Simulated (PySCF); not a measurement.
## Run report: C3H6Cl2, NMR shielding calculation

The run: NMR shielding calculation of C3H6Cl2, SMILES CC(C)(Cl)Cl. Method and program: GIAO B3LYP/pcSseg-1 NMR shielding, non-relativistic, gas phase (PySCF 2.14.0).

The geometry comes from this level: GFN2-xTB, MD frame at 4725 fs, 700 K. Figures and captions count atoms from 1; the log counts them from 0 in places.

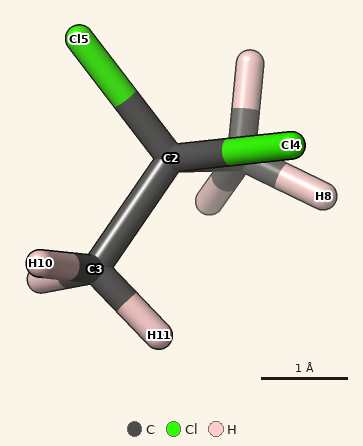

**Figure 1.** The structure (stick view, seen at a tilt; atoms are numbered from 1 in the order of the input). Bond lengths as drawn: C–C 1.58 to 1.65 Å, C–Cl 1.78 to 1.83 Å and C–H 1.07 to 1.15 Å.

Input file:
```
{"job": {"kind": "nmr", "xc": "B3LYP", "basis": "pcSseg-1", "pop": false}, "charge": 0, "multiplicity": 1}
C      1.243777    -0.667015    -4.944160
C      1.453537    -1.359398    -3.463574
C      0.416722    -0.835753    -2.390930
Cl     1.285076    -3.125712    -3.926790
Cl     3.078042    -1.105918    -2.784891
H      2.266395    -0.750139    -5.333498
H      0.805410     0.322422    -5.051189
H      0.565899    -1.386169    -5.433664
H      0.436305     0.230626    -2.364180
H      0.660388    -1.249062    -1.346385
H     -0.515577    -1.212228    -2.776196
```

The first line tells a small driver script what to run in PySCF; the rest is the geometry in Å.

Launch command:
```bash
OMP_NUM_THREADS=1 python <driver script> task.json out
```

What the program printed:
```
coarse grid: 10232 points
cycle   1  E = -1038.2003458274  dE =  2.045e-01  |g| = 5.046e-01  |ddm| = 2.776e+00
cycle   2  E = -1038.0999200492  dE =  1.004e-01  |g| = 8.594e-01  |ddm| = 1.015e+00
cycle   3  E = -1038.2629611183  dE = -1.630e-01  |g| = 9.877e-02  |ddm| = 6.450e-01
cycle   4  E = -1038.2651659285  dE = -2.205e-03  |g| = 3.603e-02  |ddm| = 1.159e-01
cycle   5  E = -1038.2654885368  dE = -3.226e-04  |g| = 8.564e-03  |ddm| = 4.201e-02
cycle   6  E = -1038.2655064554  dE = -1.792e-05  |g| = 9.899e-04  |ddm| = 1.068e-02
cycle   7  E = -1038.2655065994  dE = -1.441e-07  |g| = 2.743e-04  |ddm| = 1.073e-03
final grid: 89352 points
cycle   8  E = -1038.2941482576  dE = -2.093e-05  |g| = 4.475e-03  |ddm| = 1.575e-02
cycle   9  E = -1038.2941435270  dE =  4.731e-06  |g| = 6.167e-03  |ddm| = 8.611e-03
cycle  10  E = -1038.2941530913  dE = -9.564e-06  |g| = 8.882e-04  |ddm| = 5.818e-03
cycle  11  E = -1038.2941532672  dE = -1.759e-07  |g| = 2.221e-04  |ddm| = 8.750e-04
cycle  12  E = -1038.2941532788  dE = -1.158e-08  |g| = 3.854e-05  |ddm| = 1.911e-04
cycle  13  E = -1038.2941532792  dE = -3.706e-10  |g| = 8.042e-06  |ddm| = 5.356e-05
```

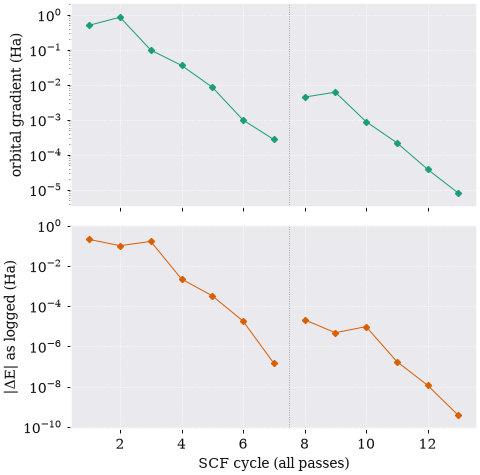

**Figure 2.** Convergence of the self-consistent field: orbital gradient and size of the energy change against the SCF cycle. The dotted line marks the change from a coarse to the final integration grid. The first 7 cycles use a coarse grid, the final grid takes over at cycle 8, and the field converges after 13 cycles in all.

```
converged SCF energy = -1038.2941532792

GIAO shielding tensors (ppm)
atom      isotropic    diamagn.    paramagn.     s11        s22        s33       span
  0 C      122.657     239.403    -116.746     78.560    114.744    174.666     96.105
  1 C       62.753     241.029    -178.276     33.446     60.619     94.195     60.748
  2 C      132.501     243.488    -110.987    110.850    115.627    171.027     60.177
  3 Cl     466.450    1145.877    -679.428     52.218    365.297    981.835    929.617
  4 Cl     549.875    1146.713    -596.838    310.182    375.468    963.974    653.792
  5 H       28.281      26.509       1.771     25.479     26.786     32.578      7.099
  6 H       29.173      26.766       2.407     25.795     26.890     34.833      9.038
  7 H       28.594      27.149       1.445     23.504     29.218     33.061      9.557
  8 H       29.831      31.820      -1.990     26.815     28.036     34.641      7.825
  9 H       27.945      27.650       0.295     24.997     26.379     32.458      7.461
 10 H       29.692      30.870      -1.178     26.068     27.908     35.100      9.032
```

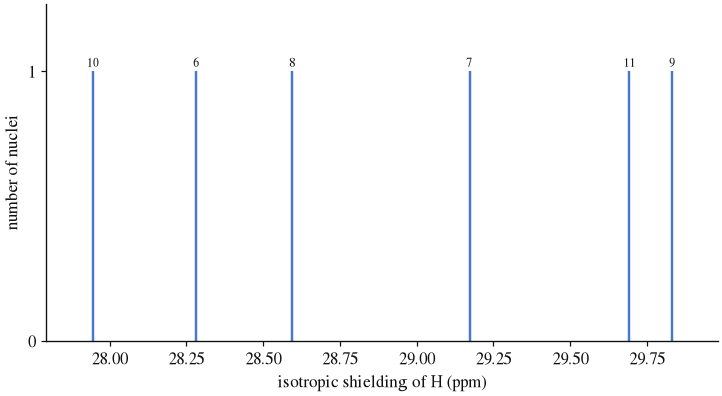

**Figure 3.** Isotropic shieldings of the hydrogen nuclei in this fixed geometry, labelled by atom number; shielding grows to the right, so chemical shift grows to the left. The least shielded is H10 (27.9 ppm), the most shielded H9 (29.8 ppm).

Results in brief:

- outcome: converged
- total energy: −1038.294153 hartree
- HOMO: −8.22 eV
- LUMO: −0.43 eV
- dipole moment: 2.34 D
- isotropic shielding, C: 62.8 to 132.5 ppm
- isotropic shielding, Cl: 466.4 to 549.9 ppm
- isotropic shielding, H: 27.9 to 29.8 ppm
- hardware: 1 CPU thread, shared host
- wall time: 8.3 s
- peak memory: 0.65 GiB

Hardware used: one thread of Intel Xeon Platinum 8581C. The machine was shared with other jobs.
